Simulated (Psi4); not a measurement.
Geometry relaxation of C3H4F2 (part 1 of 4)

The run: geometry relaxation of C3H4F2. Method and program: wB97X-D/def2-SVPD, RKS (Psi4 1.11).

The geometry comes from this level: PBE0-D4/def2-TZVP.

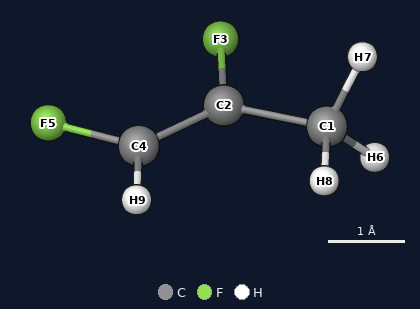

*The structure as given in the input (ball-and-stick view, seen at a tilt; atoms are numbered from 1 in the order of the input).*

Bond lengths as drawn: C–C 1.32 to 1.48 Å, C–F 1.33 to 1.34 Å and C–H 1.08 to 1.09 Å.

Summary:

- outcome: converged
- total energy: −316.064517 hartree
- dispersion energy: −0.002515 hartree
- basis functions: 138
- HOMO: −9.16 eV
- LUMO: 2.19 eV
- dipole moment: 2.85 D
- hardware: 1 thread of Intel Xeon @ 2.50GHz (Skylake/Cascade Lake), 32 GiB of memory available, shared host
- wall time: 55 s
- peak memory: 1.2 GiB

Input file (c3h4f2.inp):
```
memory 1600 mb

molecule molecule1 {
  0 1
  C      0.766000    -0.538500     0.678800
  C      0.118800     0.302000    -0.350000
  F      0.973700     0.962100    -1.142100
  C     -1.184900     0.440400    -0.533100
  F     -1.690600     1.221500    -1.488200
  H      1.405700    -1.291600     0.210700
  H      1.392600     0.072900     1.333800
  H      0.016700    -1.045800     1.286400
  H     -1.924000    -0.065400     0.072700
  units angstrom
  symmetry c1
}

set basis def2-SVPD
set reference rks

optimize('wb97x-d')
print_variables()
```

Run as:
```bash
psi4 c3h4f2.inp c3h4f2.out -n 1
```

What the program printed:
```
Psi4 1.11 release

gradient() will perform analytic gradient computation.

   => Loading Basis Set <=

    Name: DEF2-SVPD
    Role: ORBITAL
    Keyword: BASIS

   => WB97X-D: Empirical Dispersion <=

    Chai and Head-Gordon Dispersion Correction

        s6 =       1.000000

         ---------------------------------------------------------
                                   SCF
                              RKS Reference
                        1 Threads,   1525 MiB Core
         ---------------------------------------------------------

  ==> Geometry <==

    Molecular point group: c1
    Full point group: C1

    Geometry (in Angstrom), charge = 0, multiplicity = 1:

       Center              X                  Y                   Z               Mass
    ------------   -----------------  -----------------  -----------------  -----------------
         C            0.975196196927    -1.071430805233     1.313145511182    12.000000000000
         C            0.327996196927    -0.230930805233     0.284345511182    12.000000000000
         F            1.182896196927     0.429169194767    -0.507754488818    18.998403162730
         C           -0.975703803073    -0.092530805233     0.101245511182    12.000000000000
         F           -1.481403803073     0.688569194767    -0.853854488818    18.998403162730
         H            1.614896196927    -1.824530805233     0.845045511182     1.007825032230
         H            1.601796196927    -0.460030805233     1.968145511182     1.007825032230
         H            0.225896196927    -1.578730805233     1.920745511182     1.007825032230
         H           -1.714803803073    -0.598330805233     0.707045511182     1.007825032230

  Running in c1 symmetry.

  Rotational constants: A =      0.33093  B =      0.12570  C =      0.09267 [cm^-1]
  Rotational constants: A =   9920.89947  B =   3768.33550  C =   2778.25764 [MHz]
  Nuclear repulsion =  173.563455307554477

  Charge       = 0
  Multiplicity = 1
  Electrons    = 40
  Nalpha       = 20
  Nbeta        = 20

  ==> Algorithm <==

  SCF Algorithm Type is DF.
  DIIS enabled.
  MOM disabled.
  Fractional occupation disabled.
  Guess Type is SAD.
  Energy threshold   = 1.00e-08
  Density threshold  = 1.00e-08
  Integral threshold = 1.00e-12

  ==> Primary Basis <==

  Basis Set: DEF2-SVPD
    Blend: DEF2-SVPD
    Number of shells: 58
    Number of basis functions: 138
    Number of Cartesian functions: 148
    Spherical Harmonics?: true
    Max angular momentum: 2

  ==> DFT Potential <==

   => LibXC <=

    Version 7.1.2

   => Composite Functional: WB97X-D <=

    wB97X-D Hyb-GGA Exchange-Correlation Functional

    Deriv               =              1
    GGA                 =           TRUE
    Meta                =          FALSE

    Exchange Hybrid     =           TRUE
    MP2 Hybrid          =          FALSE

   => Exchange-Correlation Functionals <=

    1.0000   wB97X-D range-separated functional

   => Exact (HF) Exchange <=

    0.7780            HF,LR [omega = 0.2000]
    0.2220               HF

   => LibXC Density Thresholds  <==

    XC_HYB_GGA_XC_WB97X_D:  1.00E-14

   => Molecular Quadrature <=

    Radial Scheme          =       TREUTLER
    Pruning Scheme         =           NONE
    Nuclear Scheme         =       TREUTLER

    Blocking Scheme        =         OCTREE
    BS radius alpha        =              1
    Pruning alpha          =              1
    Radial Points          =             75
    Spherical Points       =            302
    Total Points           =         194758
    Total Blocks           =           1488
    Max Points             =            256
    Max Functions          =            137
    Weights Tolerance      =       1.00E-15

   => Loading Basis Set <=

    Name: (DEF2-SVPD AUX)
    Role: JKFIT
    Keyword: DF_BASIS_SCF

  ==> Integral Setup <==

  DFHelper Memory: AOs need 0.195 GiB; user supplied 0.439 GiB.
  SCF_SUBTYPE=INCORE selected. In-core MEM_DF algorithm will be used.
  Using in-core AOs.

  ==> MemDFJK: Density-Fitted J/K Matrices <==

    J tasked:                   Yes
    K tasked:                   Yes
    wK tasked:                  Yes
    Omega:                2.000E-01
    Memory [MiB]:               450
    Algorithm:                 Core
    Schwarz Cutoff:           1E-12
    Mask sparsity (%):       1.0502
    Fitting Condition:        1E-10

   => Auxiliary Basis Set <=

  Basis Set: (DEF2-SVPD AUX)
    Blend: DEF2-UNIVERSAL-JKFIT
    Number of shells: 149
    Number of basis functions: 451
    Number of Cartesian functions: 533
    Spherical Harmonics?: true
    Max angular momentum: 4

  Cached 100.0% of DFT collocation blocks in 0.678 [GiB].

  Minimum eigenvalue in the overlap matrix is 6.7516336763E-05.
  Reciprocal condition number of the overlap matrix is 6.7813221797E-06.
    Using symmetric orthogonalization.

  ==> Pre-Iterations <==

  SCF Guess: Superposition of Atomic Densities via on-the-fly atomic UHF (no occupation information).

   -------------------------
    Irrep   Nso     Nmo
   -------------------------
     A        138     138
   -------------------------
    Total     138     138
   -------------------------

  ==> Iterations <==

                           Total Energy        Delta E     RMS |[F,P]|

   @DF-RKS iter SAD:  -315.56465840024885   -3.15565e+02   0.00000e+00
   @DF-RKS iter   1:  -315.94897828768558   -3.84320e-01   3.55956e-03 DIIS/ADIIS
   @DF-RKS iter   2:  -316.01901129707869   -7.00330e-02   2.40453e-03 DIIS/ADIIS
   @DF-RKS iter   3:  -316.06318217553792   -4.41709e-02   3.84019e-04 DIIS/ADIIS
   @DF-RKS iter   4:  -316.06408348088240   -9.01305e-04   1.56327e-04 DIIS/ADIIS
   @DF-RKS iter   5:  -316.06427255352827   -1.89073e-04   3.31535e-05 DIIS
   @DF-RKS iter   6:  -316.06428276131805   -1.02078e-05   9.55449e-06 DIIS
   @DF-RKS iter   7:  -316.06428358411927   -8.22801e-07   2.71628e-06 DIIS
   @DF-RKS iter   8:  -316.06428366160497   -7.74857e-08   1.12176e-06 DIIS
   @DF-RKS iter   9:  -316.06428367394966   -1.23447e-08   1.41922e-07 DIIS
   @DF-RKS iter  10:  -316.06428367429436   -3.44698e-10   4.72353e-08 DIIS
   @DF-RKS iter  11:  -316.06428367431261   -1.82467e-11   2.40164e-08 DIIS
   @DF-RKS iter  12:  -316.06428367431710   -4.49063e-12   3.86548e-09 DIIS
  Energy and wave function converged.

  ==> Post-Iterations <==

   Electrons on quadrature grid:
      Ntotal   =   39.9999756628 ; deviation = -2.434e-05

    Orbital Energies [Eh]
    ---------------------

    Doubly Occupied:

       1A    -24.844707     2A    -24.843433     3A    -10.395005
       4A    -10.383115     5A    -10.320869     6A     -1.332083
       7A     -1.316699     8A     -0.905743     9A     -0.811654
      10A     -0.702414    11A     -0.648535    12A     -0.628433
      13A     -0.590780    14A     -0.564657    15A     -0.552838
      16A     -0.509488    17A     -0.508394    18A     -0.492974
      19A     -0.464991    20A     -0.337026

    Virtual:

      21A      0.080744    22A      0.087026    23A      0.104962
      24A      0.129394    25A      0.157001    26A      0.173602
      27A      0.174177    28A      0.190312    29A      0.197575
      30A      0.204477    31A      0.218507    32A      0.221784
      33A      0.245682    34A      0.255502    35A      0.258450
      36A      0.292701    37A      0.298272    38A      0.315021
      39A      0.330663    40A      0.358082    41A      0.365532
      42A      0.373430    43A      0.392264    44A      0.397240
      45A      0.401015    46A      0.422873    47A      0.427499
      48A      0.433733    49A      0.448477    50A      0.449835
      51A      0.463795    52A      0.489080    53A      0.493283
      54A      0.517071    55A      0.527574    56A      0.542762
      57A      0.550951    58A      0.554546    59A      0.570606
      60A      0.595096    61A      0.606556    62A      0.616240
      63A      0.648951    64A      0.676201    65A      0.687233
      66A      0.692723    67A      0.750705    68A      0.765281
      69A      0.784604    70A      0.798375    71A      0.817991
      72A      0.833148    73A      0.848381    74A      0.866866
      75A      0.871365    76A      0.919023    77A      0.940121
      78A      0.951992    79A      1.014676    80A      1.020589
      81A      1.039458    82A      1.045562    83A      1.057249
      84A      1.086119    85A      1.128426    86A      1.172556
      87A      1.178090    88A      1.186799    89A      1.221228
      90A      1.277633    91A      1.302460    92A      1.330273
      93A      1.462278    94A      1.563438    95A      1.591528
      96A      1.643578    97A      1.710399    98A      1.745877
      99A      1.769554   100A      1.821691   101A      1.835697
     102A      1.881889   103A      1.919933   104A      1.958207
     105A      1.964708   106A      1.997901   107A      2.023648
     108A      2.041381   109A      2.050419   110A      2.075757
     111A      2.189262   112A      2.200631   113A      2.200952
     114A      2.350852   115A      2.373907   116A      2.386631
     117A      2.447131   118A      2.482315   119A      2.489233
     120A      2.552777   121A      2.651085   122A      2.736903
     123A      2.743416   124A      2.915308   125A      2.946622
     126A      3.109628   127A      3.144572   128A      3.231738
     129A      3.426150   130A      3.428951   131A      3.477057
     132A      3.492155   133A      3.533779   134A      3.561432
     135A      3.570730   136A      3.791860   137A      3.986325
     138A      4.140884

    Final Occupation by Irrep:
              A
    DOCC [    20 ]
    NA   [    20 ]
    NB   [    20 ]

  @DF-RKS Final Energy:  -316.06428367431710

   => Energetics <=

    Nuclear Repulsion Energy =            173.5634553075544773
    One-Electron Energy =                -778.6200458826647264
    Two-Electron Energy =                 315.9128677521773625
    DFT Exchange-Correlation Energy =     -26.9180532767003875
    Empirical Dispersion Energy =          -0.0025075746838421
    VV10 Nonlocal Energy =                  0.0000000000000000
    Total Energy =                       -316.0642836743170960

Computation Completed

Properties will be evaluated at   0.000000,   0.000000,   0.000000 [a0]

Properties computed using the SCF density matrix

 Multipole Moments:

 ------------------------------------------------------------------------------------
     Multipole            Electronic (a.u.)      Nuclear  (a.u.)        Total (a.u.)
 ------------------------------------------------------------------------------------

 L = 1.  Multiply by 2.5417464519 to convert [e a0] to [Debye]
 Dipole X            :         -1.8879710            1.9013439            0.0133729
 Dipole Y            :          4.5244320           -5.2370589           -0.7126268
 Dipole Z            :         -5.5192468            6.3852342            0.8659875
 Magnitude           :                                                    1.1215838

 ------------------------------------------------------------------------------------

	total time  =         16 seconds =       0.27 minutes

         ------------------------------------------------------------
                                   SCF GRAD
         ------------------------------------------------------------

  ==> Geometry <==

    Molecular point group: c1
    Full point group: C1

    Geometry (in Angstrom), charge = 0, multiplicity = 1:

       Center              X                  Y                   Z               Mass
    ------------   -----------------  -----------------  -----------------  -----------------
         C            0.975196196927    -1.071430805233     1.313145511182    12.000000000000
         C            0.327996196927    -0.230930805233     0.284345511182    12.000000000000
         F            1.182896196927     0.429169194767    -0.507754488818    18.998403162730
         C           -0.975703803073    -0.092530805233     0.101245511182    12.000000000000
         F           -1.481403803073     0.688569194767    -0.853854488818    18.998403162730
         H            1.614896196927    -1.824530805233     0.845045511182     1.007825032230
         H            1.601796196927    -0.460030805233     1.968145511182     1.007825032230
         H            0.225896196927    -1.578730805233     1.920745511182     1.007825032230
         H           -1.714803803073    -0.598330805233     0.707045511182     1.007825032230

  Nuclear repulsion =  173.563455307554477

  ==> Basis Set <==

  Basis Set: DEF2-SVPD
    Blend: DEF2-SVPD
    Number of shells: 58
    Number of basis functions: 138
    Number of Cartesian functions: 148
    Spherical Harmonics?: true
    Max angular momentum: 2

  ==> DFJKGrad: Density-Fitted SCF Gradients <==

    Gradient:                    1
    J tasked:                  Yes
    K tasked:                  Yes
    wK tasked:                 Yes
    Omega:               2.000E-01
    Integrals threads:           1
    Memory [MiB]:             1144
    Schwarz Cutoff:          1E-12
    Fitting Condition:       1E-10

   => Auxiliary Basis Set <=

  Basis Set: (DEF2-SVPD AUX)
    Blend: DEF2-UNIVERSAL-JKFIT
    Number of shells: 149
    Number of basis functions: 451
    Number of Cartesian functions: 533
    Spherical Harmonics?: true
    Max angular momentum: 4

   => Molecular Quadrature <=

    Radial Scheme          =       TREUTLER
    Pruning Scheme         =           NONE
    Nuclear Scheme         =       TREUTLER

    Blocking Scheme        =         OCTREE
    BS radius alpha        =              1
    Pruning alpha          =              1
    Radial Points          =             75
    Spherical Points       =            302
    Total Points           =         194758
    Total Blocks           =           1488
    Max Points             =            256
    Max Functions          =            137
    Weights Tolerance      =       1.00E-15

  -Total Gradient:
     Atom            X                  Y                   Z
    ------   -----------------  -----------------  -----------------
       1       -0.001601392579     0.000860058565    -0.001042258183
       2       -0.005332445928    -0.001153812201     0.001309612556
       3       -0.000850135233    -0.000901098933     0.001091077253
       4        0.005122908847    -0.003061592129     0.003816245059
       5        0.000579869395    -0.000937434362     0.001134813207
       6       -0.002298564001     0.002987491361     0.001751105341
       7       -0.002251694915    -0.002327551266    -0.002618558302
       8        0.003131576822     0.002091014715    -0.002503881803
       9        0.003536149691     0.002453088447    -0.002949332883

	total time  =          5 seconds =       0.08 minutes

    			-----------------------------------------

    			 OPTKING 3.0: for geometry optimizations
```
